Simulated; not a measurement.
## Current against voltage: 1,4-phenylene with direct metal-carbon ends, between Au atomic chains

Aim: the current at finite bias, with the potential solved under it.

Main program and level: unnamed code; DFT PBE, plane waves, PAW; relaxation of a junction, electrodes held but for their tips, in the first sound run; inputs show where later runs differ.

## Step 1: Starting point

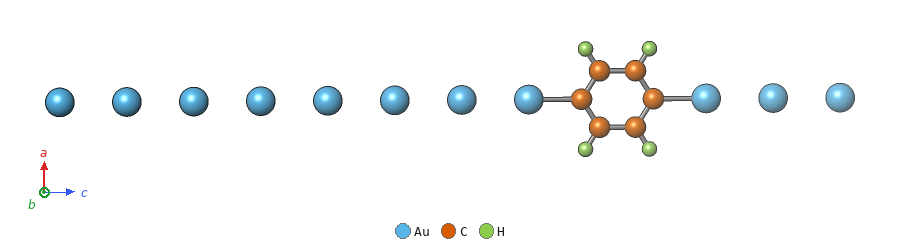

The starting structure, seen in part (gold blue, carbon orange, hydrogen green). Drawn is a stretch of 30 Å of the 85 Å that the atoms span along c, seen along the normal of the ac plane.

The cell holds 42 atoms: 32 Au, 6 C and 4 H. Cell: a = 9.800 Å, b = 6.000 Å, c = 98.881 Å, α = 90.0°, β = 90.0°, γ = 90.0°. Electrodes: Au atomic chain; the apex atoms were set 6.881 Å apart; the free molecule is c1ccccc1. Regions: lower lead, 16 atoms (16 Au); bridge, 10 atoms (6 C and 4 H); upper lead, 16 atoms (16 Au). Vacuum lies along a, b and c.

## Step 2: Relaxing the junction

The bridge and the electrodes' tips relax, while 28 atoms stay at the lead's spacing, so that the ends still repeat as a lead. The cutoff is set under the files' recommended one to save time.

input.yaml reads:

```yaml
crystal:
  lattice:
    - [9.8, 0.0, 0.0]
    - [0.0, 6.0, 0.0]
    - [0.0, 0.0, 98.881251389]
  atoms:
    - { symbol: Au, position: [0.499999993, 0.499999652, 0.0] }
    - { symbol: Au, position: [0.499999993, 0.499999652, 0.026294166] }
    - { symbol: Au, position: [0.499999993, 0.499999652, 0.052588331] }
    - { symbol: Au, position: [0.499999993, 0.499999652, 0.078882497] }
    - { symbol: Au, position: [0.499999993, 0.499999652, 0.105176662] }
    - { symbol: Au, position: [0.499999993, 0.499999652, 0.131470828] }
    - { symbol: Au, position: [0.499999993, 0.499999652, 0.157764994] }
    - { symbol: Au, position: [0.499999993, 0.499999652, 0.184059159] }
    - { symbol: Au, position: [0.499999993, 0.499999652, 0.210353325] }
    - { symbol: Au, position: [0.499999993, 0.499999652, 0.236647491] }
    - { symbol: Au, position: [0.499999993, 0.499999652, 0.262941656] }
    - { symbol: Au, position: [0.499999993, 0.499999652, 0.289235822] }
    - { symbol: Au, position: [0.499999993, 0.499999652, 0.315529987] }
    - { symbol: Au, position: [0.499999993, 0.499999652, 0.341824153] }
    - { symbol: Au, position: [0.499999993, 0.499999652, 0.368118319] }
    - { symbol: Au, position: [0.499999993, 0.499999652, 0.394412484] }
    - { symbol: C, position: [0.499999943, 0.500000003, 0.415101947] }
    - { symbol: C, position: [0.388152291, 0.500000092, 0.422154981] }
    - { symbol: C, position: [0.388152355, 0.500000309, 0.436261051] }
    - { symbol: C, position: [0.500000015, 0.500000218, 0.443314084] }
    - { symbol: C, position: [0.611847641, 0.500000348, 0.436261044] }
    - { symbol: C, position: [0.61184759, 0.500000205, 0.422154978] }
    - { symbol: H, position: [0.301010062, 0.49999976, 0.416659854] }
    - { symbol: H, position: [0.301010117, 0.500000236, 0.441756174] }
    - { symbol: H, position: [0.698989938, 0.500000062, 0.441756152] }
    - { symbol: H, position: [0.698989818, 0.499999849, 0.416659858] }
    - { symbol: Au, position: [0.499999993, 0.499999652, 0.464003547] }
    - { symbol: Au, position: [0.499999993, 0.499999652, 0.490297713] }
    - { symbol: Au, position: [0.499999993, 0.499999652, 0.516591878] }
    - { symbol: Au, position: [0.499999993, 0.499999652, 0.542886044] }
    - { symbol: Au, position: [0.499999993, 0.499999652, 0.56918021] }
    - { symbol: Au, position: [0.499999993, 0.499999652, 0.595474375] }
    - { symbol: Au, position: [0.499999993, 0.499999652, 0.621768541] }
    - { symbol: Au, position: [0.499999993, 0.499999652, 0.648062706] }
    - { symbol: Au, position: [0.499999993, 0.499999652, 0.674356872] }
    - { symbol: Au, position: [0.499999993, 0.499999652, 0.700651038] }
    - { symbol: Au, position: [0.499999993, 0.499999652, 0.726945203] }
    - { symbol: Au, position: [0.499999993, 0.499999652, 0.753239369] }
    - { symbol: Au, position: [0.499999993, 0.499999652, 0.779533534] }
    - { symbol: Au, position: [0.499999993, 0.499999652, 0.8058277] }
    - { symbol: Au, position: [0.499999993, 0.499999652, 0.832121866] }
    - { symbol: Au, position: [0.499999993, 0.499999652, 0.858416031] }
kpoints:
  mp_grid: { grid: [1, 1, 1] }
scf:
  occupations: { method: fermi_dirac, width: 0.1 }
hamiltonian:
  xc: pbe
relax:
  constraints:
    - { sites: [0, 1, 2, 3, 4, 5, 6, 7, 8, 9, 10, 11, 12, 13, 28, 29, 30, 31, 32, 33, 34, 35, 36, 37, 38, 39, 40, 41] }
  f_tol: 0.07
  max_steps: 30
basis:
  ecutwfc: "340 eV"
```

Run with:

```sh
$ dft run input.yaml --threads 8 --pin off --max-ram 16384MiB --backend cpu --events-out ev --progress --plain --runs-dir out
```

Numbers of over 12 decimals in the logs are rounded to 6 here.

The log of the run:

```text
Warning: the atoms were moved onto the symmetric positions of the space group found under crystal.symmetry.tolerance 1.0e-5 (fractional; no operation is sought that the atoms, as they stand in a round, miss by more than twice it, and no atom is moved by as much as it), and the run uses the moved positions. Before a round's move an operation carried an atom to 7.05e-6 Å from where it should land, the largest such dist [...]
Warning: basis.ecutwfc = 340 eV is below the records' recommended 420 eV, and the density's cutoff is lower with it unless basis.ecutrho_ratio is high enough to keep the records' density cutoff: compare with a run at a higher cutoff
Engine: dft, aarch64-unknown-linux-gnu
Pseudopotentials: kind: paw
Pseudopotential: Au, paw, valence charge 19, recommended cutoff 420 eV (normal), Au.paw
Pseudopotential: C, paw, valence charge 4, recommended cutoff 420 eV (normal), C.paw
Pseudopotential: H, paw, valence charge 1, recommended cutoff 420 eV (normal), H.paw
Functional definition: PBE
  parameter kappa = 0.804
  parameter beta = 0.066725
  exchange = pbe_x(kappa = kappa, mu = beta*pi^2/3)
  correlation = pbe_c(beta = beta)
Crystal: 42 atoms, lattice volume = 5814.218 Å³
Basis set: ecut = 340 eV, 82463 PW (Γ), exchange–correlation on 120×80×1200 points (8 copies of the dense FFT grid, shifted against one another)
Bands: 382, of which v1, the nominal top of the filled ones, is band 318 counted from 1 (317 counted from 0)
Symmetry: 8 space group operations
Space group: Pmmm (ITA 47), of the structure as read, at distance tolerance 1.8e-4 Å
k-points: 1
Non-local potential: Au, projectors of the file, l = 0: 3, l = 1: 2, l = 2: 2, l = 3: 1
Non-local potential: C, projectors of the file, l = 0: 2, l = 1: 2, l = 2: 1
Non-local potential: H, projectors of the file, l = 0: 2, l = 1: 1
PAW form: soft (Blöchl's): semilocal exchange-correlation on the pseudo side does not see the compensation charge
PAW one-centre angular grid: Au, 590 points (default); XC on 64 Gauss nodes
PAW one-centre angular grid: C, 110 points (default); XC on 64 Gauss nodes
PAW one-centre angular grid: H, 110 points (default); XC on 64 Gauss nodes
Initial density: superposition of atomic densities (neutral atoms: chi_scale 0, normalization atom), corrected by the library's trained network
Initial wavefunctions: pseudopotential atomic-orbital guess
Functional: x = pbe(κ = 0.804, μ = 0.219515), c = pbe(β = 0.066725)
SCF iter   1: F=—  HF=-422297.721772 eV  |F-HF|=—  |Δ(HF+E_count)|=         —  Δρ=3.99e-3  dr2=6.39e0  ethr=1.77e-3  ⟨swp⟩=9.0  Hψ=1722  notcnv=0  defer=9
preconditioner: auto → LDOS  [metal: Δε(μ)=0.200 eV  Ē_g=6.526 eV  σ=0.100 eV  W_gap=0.45  n_scr=648 (ndim 8)  ℏωp=9.5 eV  f_vac=0.752  D(μ)=35.94/eV (n_scr^D=96)  β→1.0]
SCF iter   2: F=—  HF=-422297.541362 eV  |F-HF|=—  |Δ(HF+E_count)|=   1.80e-1  Δρ=1.86e-3  dr2=3.50e-1  ethr=1.00e-3  ⟨swp⟩=2.0  Hψ=643  notcnv=0  defer=41
SCF iter   3: F=—  HF=-422297.563006 eV  |F-HF|=—  |Δ(HF+E_count)|=   2.16e-2  Δρ=1.37e-3  dr2=2.00e-1  ethr=5.50e-5  ⟨swp⟩=2.0  Hψ=672  notcnv=0  defer=41
SCF iter   4: F=—  HF=-422297.528339 eV  |F-HF|=—  |Δ(HF+E_count)|=   3.47e-2  Δρ=3.58e-4  dr2=2.19e-2  ethr=3.15e-5  ⟨swp⟩=2.0  Hψ=569  notcnv=0  defer=41
SCF iter   5: F=—  HF=-422297.529312 eV  |F-HF|=—  |Δ(HF+E_count)|=   9.73e-4  Δρ=1.77e-4  dr2=6.30e-3  ethr=3.44e-6  ⟨swp⟩=2.0  Hψ=566  notcnv=0  defer=37
SCF iter   6: F=—  HF=-422297.530635 eV  |F-HF|=—  |Δ(HF+E_count)|=   1.32e-3  Δρ=7.67e-5  dr2=1.06e-3  ethr=9.91e-7  ⟨swp⟩=2.0  Hψ=443  notcnv=0  defer=37
SCF iter   7: F=—  HF=-422297.530758 eV  |F-HF|=—  |Δ(HF+E_count)|=   1.23e-4  Δρ=3.98e-5  dr2=2.27e-4  ethr=1.66e-7  ⟨swp⟩=2.0  Hψ=524  notcnv=0  defer=37
SCF iter   8: F=-422297.530799 eV  HF=-422297.530827 eV  |F-HF|=2.79e-5  |Δ(HF+E_count)|=   6.91e-5  Δρ=2.27e-5  dr2=7.15e-5  ethr=1.57e-8  ⟨swp⟩=3.0  Hψ=1227  notcnv=0
SCF 1 converged in 8 iterations: F = -422297.530799 eV  dr2 = 7.15e-5
  greatest PAW one-centre occupation: 1.001 electrons in one spin orbital (limit 2), on the Au atom at site 26 (counted from 0), in its partial waves of l = 0
relax step   1: F+E_penalty+E_count = -422297.53079935 eV  Δ(F+E_penalty+E_count) = +0.000e0 eV  max|allowed force component| = 3.474e0 eV/Å  Δτ_max = 0.0000 Å  (8 SCF iters, dr2 threshold 1.00e-4 eV, accepted)
Initial density: handed on by an earlier stage of this run
Initial wavefunctions: those handed on with the density
SCF iter   1: F=—  HF=-422299.774345 eV  |F-HF|=—  |Δ(HF+E_count)|=         —  Δρ=6.04e-3  dr2=2.70e1  ethr=3.10e-3  ⟨swp⟩=4.0  Hψ=776  notcnv=0  defer=15
preconditioner: auto → LDOS  [metal: Δε(μ)=0.059 eV  Ē_g=6.443 eV  σ=0.100 eV  W_gap=0.14  n_scr=648 (ndim 8)  ℏωp=9.5 eV  f_vac=0.749  D(μ)=36.21/eV (n_scr^D=96)  β→1.0]
SCF iter   2: F=—  HF=-422299.266128 eV  |F-HF|=—  |Δ(HF+E_count)|=   5.08e-1  Δρ=1.85e-3  dr2=3.55e-1  ethr=3.10e-3  ⟨swp⟩=2.0  Hψ=599  notcnv=0  defer=33
SCF iter   3: F=—  HF=-422299.332465 eV  |F-HF|=—  |Δ(HF+E_count)|=   6.63e-2  Δρ=9.46e-4  dr2=1.36e-1  ethr=5.57e-5  ⟨swp⟩=3.0  Hψ=846  notcnv=0  defer=42
SCF iter   4: F=—  HF=-422299.315741 eV  |F-HF|=—  |Δ(HF+E_count)|=   1.67e-2  Δρ=4.55e-4  dr2=5.10e-2  ethr=2.13e-5  ⟨swp⟩=3.0  Hψ=746  notcnv=0  defer=41
SCF iter   5: F=—  HF=-422299.311923 eV  |F-HF|=—  |Δ(HF+E_count)|=   3.82e-3  Δρ=2.13e-4  dr2=1.10e-2  ethr=8.02e-6  ⟨swp⟩=2.0  Hψ=524  notcnv=0  defer=41
SCF iter   6: F=—  HF=-422299.310478 eV  |F-HF|=—  |Δ(HF+E_count)|=   1.44e-3  Δρ=7.46e-5  dr2=1.59e-3  ethr=1.73e-6  ⟨swp⟩=2.0  Hψ=525  notcnv=0  defer=41
SCF iter   7: F=—  HF=-422299.311176 eV  |F-HF|=—  |Δ(HF+E_count)|=   6.98e-4  Δρ=2.97e-5  dr2=1.55e-4  ethr=2.50e-7  ⟨swp⟩=2.0  Hψ=527  notcnv=0  defer=41
SCF iter   8: F=—  HF=-422299.311523 eV  |F-HF|=—  |Δ(HF+E_count)|=   3.47e-4  Δρ=1.30e-5  dr2=2.22e-5  ethr=2.44e-8  ⟨swp⟩=3.0  Hψ=528  notcnv=0  defer=41
SCF iter   9: F=-422299.311519 eV  HF=-422299.311521 eV  |F-HF|=1.87e-6  |Δ(HF+E_count)|=   2.87e-6  Δρ=5.32e-6  dr2=6.05e-6  ethr=3.49e-9  ⟨swp⟩=4.0  Hψ=1073  notcnv=0
smearing: bands 315 to 318 share 6.483 electrons (they would hold 6.000 with every lower band full and every higher one empty; bands counted from 0; each is filled to between 0.7927 and 0.8166 of a full level; at each k-point the levels lie within 1.5e-2 eV, against a smearing width of 0.1000 eV). The entropy term TS of this state is 1.4335 eV
SCF 2 converged in 9 iterations: F = -422299.311519 eV  dr2 = 6.05e-6
relax step   2: F+E_penalty+E_count = -422299.31151864 eV  Δ(F+E_penalty+E_count) = -1.781e0 eV  max|allowed force component| = 9.148e-1 eV/Å  Δτ_max = 0.1416 Å  (9 SCF iters, dr2 threshold 1.00e-4 eV, accepted)
iter 1 solved again at ethr=8.55e-4 eV; its pass at ethr=3.10e-3 eV (dr2=5.44e0 eV) is discarded
SCF iter   1: F=—  HF=-422299.603108 eV  |F-HF|=—  |Δ(HF+E_count)|=         —  Δρ=2.68e-3  dr2=5.33e0  ethr=8.55e-4  ⟨swp⟩=1.0  Hψ=1187  notcnv=0  defer=34
preconditioner: auto → LDOS  [metal: Δε(μ)=0.061 eV  Ē_g=6.443 eV  σ=0.100 eV  W_gap=0.15  n_scr=648 (ndim 8)  ℏωp=9.5 eV  f_vac=0.748  D(μ)=39.73/eV (n_scr^D=114)  β→1.0]
SCF iter   2: F=—  HF=-422299.494203 eV  |F-HF|=—  |Δ(HF+E_count)|=   1.09e-1  Δρ=8.45e-4  dr2=1.45e-1  ethr=8.39e-4  ⟨swp⟩=2.0  Hψ=354  notcnv=0  defer=34
SCF iter   3: F=—  HF=-422299.512189 eV  |F-HF|=—  |Δ(HF+E_count)|=   1.80e-2  Δρ=4.23e-4  dr2=3.19e-2  ethr=2.28e-5  ⟨swp⟩=3.0  Hψ=647  notcnv=0  defer=42
SCF iter   4: F=—  HF=-422299.509193 eV  |F-HF|=—  |Δ(HF+E_count)|=   3.00e-3  Δρ=1.99e-4  dr2=7.87e-3  ethr=5.02e-6  ⟨swp⟩=3.0  Hψ=729  notcnv=0  defer=42
SCF iter   5: F=—  HF=-422299.508846 eV  |F-HF|=—  |Δ(HF+E_count)|=   3.47e-4  Δρ=9.20e-5  dr2=1.83e-3  ethr=1.24e-6  ⟨swp⟩=2.0  Hψ=624  notcnv=0  defer=42
SCF iter   6: F=—  HF=-422299.508640 eV  |F-HF|=—  |Δ(HF+E_count)|=   2.06e-4  Δρ=3.42e-5  dr2=1.30e-4  ethr=2.88e-7  ⟨swp⟩=2.0  Hψ=525  notcnv=0  defer=42
SCF iter   7: F=—  HF=-422299.508849 eV  |F-HF|=—  |Δ(HF+E_count)|=   2.09e-4  Δρ=1.52e-5  dr2=3.09e-5  ethr=2.04e-8  ⟨swp⟩=3.0  Hψ=623  notcnv=0  defer=42
SCF iter   8: F=—  HF=-422299.508957 eV  |F-HF|=—  |Δ(HF+E_count)|=   1.08e-4  Δρ=4.55e-6  dr2=3.67e-6  ethr=4.86e-9  ⟨swp⟩=4.0  Hψ=1071  notcnv=0
SCF iter   9: F=-422299.508958 eV  HF=-422299.508957 eV  |F-HF|=1.50e-7  |Δ(HF+E_count)|=   2.72e-7  Δρ=2.44e-6  dr2=8.00e-7  ethr=5.77e-10  ⟨swp⟩=2.0  Hψ=910  notcnv=0
smearing: bands 315 to 318 share 6.474 electrons (they would hold 6.000 with every lower band full and every higher one empty; bands counted from 0; each is filled to between 0.7866 and 0.8172 of a full level; at each k-point the levels lie within 1.9e-2 eV, against a smearing width of 0.1000 eV). The entropy term TS of this state is 1.4386 eV
SCF 3 converged in 9 iterations: F = -422299.508958 eV  dr2 = 8.00e-7
relax step   3: F+E_penalty+E_count = -422299.50895758 eV  Δ(F+E_penalty+E_count) = -1.974e-1 eV  max|allowed force component| = 1.087e-1 eV/Å  Δτ_max = 0.0704 Å  (9 SCF iters, dr2 threshold 5.23e-5 eV, accepted)
SCF iter   1: F=—  HF=-422299.513278 eV  |F-HF|=—  |Δ(HF+E_count)|=         —  Δρ=2.96e-4  dr2=1.62e-2  ethr=3.16e-4  ⟨swp⟩=3.0  Hψ=849  notcnv=0  defer=40
preconditioner: auto → LDOS  [metal: Δε(μ)=0.143 eV  Ē_g=6.447 eV  σ=0.100 eV  W_gap=0.32  n_scr=648 (ndim 8)  ℏωp=9.5 eV  f_vac=0.749  D(μ)=40.84/eV (n_scr^D=118)  β→1.0]
SCF iter   2: F=—  HF=-422299.512903 eV  |F-HF|=—  |Δ(HF+E_count)|=   3.74e-4  Δρ=1.43e-4  dr2=2.65e-3  ethr=2.54e-6  ⟨swp⟩=3.0  Hψ=648  notcnv=0  defer=41
SCF iter   3: F=—  HF=-422299.512639 eV  |F-HF|=—  |Δ(HF+E_count)|=   2.64e-4  Δρ=8.75e-5  dr2=1.10e-3  ethr=4.16e-7  ⟨swp⟩=3.0  Hψ=644  notcnv=0  defer=41
SCF iter   4: F=—  HF=-422299.512369 eV  |F-HF|=—  |Δ(HF+E_count)|=   2.71e-4  Δρ=2.72e-5  dr2=1.04e-4  ethr=1.74e-7  ⟨swp⟩=2.0  Hψ=524  notcnv=0  defer=41
SCF iter   5: F=—  HF=-422299.512394 eV  |F-HF|=—  |Δ(HF+E_count)|=   2.53e-5  Δρ=1.08e-5  dr2=1.78e-5  ethr=1.64e-8  ⟨swp⟩=3.0  Hψ=532  notcnv=0  defer=41
SCF iter   6: F=—  HF=-422299.512741 eV  |F-HF|=—  |Δ(HF+E_count)|=   3.47e-4  Δρ=4.95e-6  dr2=2.95e-6  ethr=2.80e-9  ⟨swp⟩=2.0  Hψ=530  notcnv=0  defer=41
SCF iter   7: F=—  HF=-422299.512742 eV  |F-HF|=—  |Δ(HF+E_count)|=   9.79e-7  Δρ=1.42e-6  dr2=2.71e-7  ethr=4.63e-10  ⟨swp⟩=2.0  Hψ=626  notcnv=0  defer=41
SCF iter   8: F=-422299.512742 eV  HF=-422299.512742 eV  |F-HF|=3.31e-8  |Δ(HF+E_count)|=   1.23e-7  Δρ=6.78e-7  dr2=4.80e-8  ethr=1.57e-11  ⟨swp⟩=5.0  Hψ=1219  notcnv=0
smearing: bands 315 to 318 share 6.470 electrons (they would hold 6.000 with every lower band full and every higher one empty; bands counted from 0; each is filled to between 0.7852 and 0.8170 of a full level; at each k-point the levels lie within 2.0e-2 eV, against a smearing width of 0.1000 eV). The entropy term TS of this state is 1.4394 eV
SCF 4 converged in 8 iterations: F = -422299.512742 eV  dr2 = 4.80e-8
relax step   4: F+E_penalty+E_count = -422299.51274239 eV  Δ(F+E_penalty+E_count) = -3.785e-3 eV  max|allowed force component| = 4.834e-2 eV/Å  Δτ_max = 0.0170 Å  (8 SCF iters, accepted)
SCF converged after 8 iterations
Free energy (F): -422299.512742 eV
Harris-Foulkes:  -422299.512742 eV  (|F-HF|=3.31e-8)
Internal energy: -422298.073295 eV  (E = F + TS)
E sigma→0 (E₀):  -422298.793019 eV
Entropy (-TS):   -1.439448 eV (-34.273 meV/atom)
Fermi energy:    -3.800120 eV
--- Per-component energies (eV) ---
  E_band       = -20193.463744
  E_kinetic    = 19976.292326
  E_local      = -328311.320493  (includes V_loc(G=0)·N_el)
  E_nonlocal   = 2560.726410
  E_hartree    = 153186.162003
  E_xc         = -7551.604994
  E_vxc        = -9106.590152  (∫ρ·V_xc dr)
  E_paw        = -311246.507805  (= ΣΔE_a)
  E_vpaw       = -11685.002253  (= ΣTr[D̂ρ^β])
  E_aug_tail   = 0.110046  (compensation charges beyond the density's cutoff)
  E_ewald      = 49088.069212
  E_smearing   = -1.439448  (= −TS)
  E_closure    = -0.000000  (closes the sum)
  Σ components = -422299.512742   (vs F -422299.512742, Δ=0.00e0)
--- Forces (eV/Å), atoms counted from 1 ---
  atom   1  Au     0.00000000    -0.00000000     0.47486008
  atom   2  Au     0.00000000     0.00000000    -0.41980856
  atom   3  Au    -0.00000000     0.00000000     0.11271251
  atom   4  Au     0.00000000     0.00000000    -0.01984715
  atom   5  Au     0.00000000    -0.00000000    -0.00859439
  atom   6  Au    -0.00000000     0.00000000     0.01779863
  atom   7  Au     0.00000000     0.00000000    -0.02152297
  atom   8  Au    -0.00000000     0.00000000     0.01465435
  atom   9  Au    -0.00000000    -0.00000000    -0.00370351
  atom  10  Au    -0.00000000     0.00000000    -0.00383015
  atom  11  Au     0.00000000     0.00000000     0.01337384
  atom  12  Au    -0.00000000     0.00000000    -0.02292746
  atom  13  Au     0.00000000    -0.00000000    -0.00275497
  atom  14  Au    -0.00000000     0.00000000    -0.06438832
  atom  15  Au     0.00000000    -0.00000000     0.04833513
  atom  16  Au     0.00000000     0.00000000    -0.00802997
  atom  17  C      0.00000000     0.00000000    -0.02278190
  atom  18  C      0.02309772     0.00000000    -0.02327129
  atom  19  C      0.02309772     0.00000000     0.02327129
  atom  20  C      0.00000000     0.00000000     0.02278190
  atom  21  C     -0.02309772    -0.00000000     0.02327129
  atom  22  C     -0.02309772     0.00000000    -0.02327129
  atom  23  H     -0.00190679     0.00000000     0.02461827
  atom  24  H     -0.00190679     0.00000000    -0.02461827
  atom  25  H      0.00190679     0.00000000    -0.02461827
  atom  26  H      0.00190679     0.00000000     0.02461827
  atom  27  Au     0.00000000     0.00000000     0.00802997
  atom  28  Au     0.00000000     0.00000000    -0.04833513
  atom  29  Au    -0.00000000     0.00000000     0.06438832
  atom  30  Au    -0.00000000     0.00000000     0.00275497
  atom  31  Au    -0.00000000     0.00000000     0.02292746
  atom  32  Au     0.00000000     0.00000000    -0.01337384
  atom  33  Au     0.00000000     0.00000000     0.00383015
  atom  34  Au     0.00000000     0.00000000     0.00370351
  atom  35  Au    -0.00000000     0.00000000    -0.01465435
  atom  36  Au     0.00000000     0.00000000     0.02152297
  atom  37  Au    -0.00000000     0.00000000    -0.01779863
  atom  38  Au     0.00000000    -0.00000000     0.00859439
  atom  39  Au     0.00000000     0.00000000     0.01984715
  atom  40  Au     0.00000000     0.00000000    -0.11271251
  atom  41  Au     0.00000000     0.00000000     0.41980856
  atom  42  Au     0.00000000    -0.00000000    -0.47486008
  max |Σ_I F_I| component: 7.37e-18 eV/Å
--- Relaxed structure (4 steps of the walk, 4 accepted, 0 SCFs on fresh bases) ---
  F+E_penalty+E_count = -422299.51274239 eV   max|allowed force component| = 4.834e-2 eV/Å
  atoms:
    - { symbol: Au, position: [0.5, 0.5, -6.428571245932954e-10] }
    - { symbol: Au, position: [0.5, 0.5, 0.026294] }
    - { symbol: Au, position: [0.5, 0.5, 0.052588] }
    - { symbol: Au, position: [0.5, 0.5, 0.078882] }
    - { symbol: Au, position: [0.5, 0.5, 0.105177] }
    - { symbol: Au, position: [0.5, 0.5, 0.131471] }
    - { symbol: Au, position: [0.5, 0.5, 0.157765] }
    - { symbol: Au, position: [0.5, 0.5, 0.184059] }
    - { symbol: Au, position: [0.5, 0.5, 0.210353] }
    - { symbol: Au, position: [0.5, 0.5, 0.236647] }
    - { symbol: Au, position: [0.5, 0.5, 0.262942] }
    - { symbol: Au, position: [0.5, 0.5, 0.289236] }
    - { symbol: Au, position: [0.5, 0.5, 0.315530] }
    - { symbol: Au, position: [0.5, 0.5, 0.341824] }
    - { symbol: Au, position: [0.5, 0.5, 0.368157] }
    - { symbol: Au, position: [0.5, 0.5, 0.394946] }
    - { symbol: C, position: [0.5, 0.5, 0.415164] }
    - { symbol: C, position: [0.375914, 0.5, 0.422103] }
    - { symbol: C, position: [0.375914, 0.5, 0.436313] }
    - { symbol: C, position: [0.5, 0.5, 0.443252] }
    - { symbol: C, position: [0.624086, 0.5, 0.436313] }
    - { symbol: C, position: [0.624086, 0.5, 0.422103] }
    - { symbol: H, position: [0.278643, 0.5, 0.416724] }
    - { symbol: H, position: [0.278643, 0.5, 0.441692] }
    - { symbol: H, position: [0.721357, 0.5, 0.441692] }
    - { symbol: H, position: [0.721357, 0.5, 0.416724] }
    - { symbol: Au, position: [0.5, 0.5, 0.463470] }
    - { symbol: Au, position: [0.5, 0.5, 0.490259] }
    - { symbol: Au, position: [0.5, 0.5, 0.516592] }
    - { symbol: Au, position: [0.5, 0.5, 0.542886] }
    - { symbol: Au, position: [0.5, 0.5, 0.569180] }
    - { symbol: Au, position: [0.5, 0.5, 0.595474] }
    - { symbol: Au, position: [0.5, 0.5, 0.621769] }
    - { symbol: Au, position: [0.5, 0.5, 0.648063] }
    - { symbol: Au, position: [0.5, 0.5, 0.674357] }
    - { symbol: Au, position: [0.5, 0.5, 0.700651] }
    - { symbol: Au, position: [0.5, 0.5, 0.726945] }
    - { symbol: Au, position: [0.5, 0.5, 0.753239] }
    - { symbol: Au, position: [0.5, 0.5, 0.779534] }
    - { symbol: Au, position: [0.5, 0.5, 0.805828] }
    - { symbol: Au, position: [0.5, 0.5, 0.832122] }
    - { symbol: Au, position: [0.5, 0.5, 0.858416] }
```

Run time: 64 s. Hardware: 8 threads of Arm Neoverse V2, shared host; peak memory 4.5 GiB.

[end of part 1 of 2]

[Logs are printed without paths, hosts, clocks, repeated set-up lines and the standing remarks that a program may print on its own settings, such as how far it seeks lower states.]

[Hosts, paths, dates, database ids (printed as entryN), source tags and the programs' standing remarks are cut or masked in the printed files.]
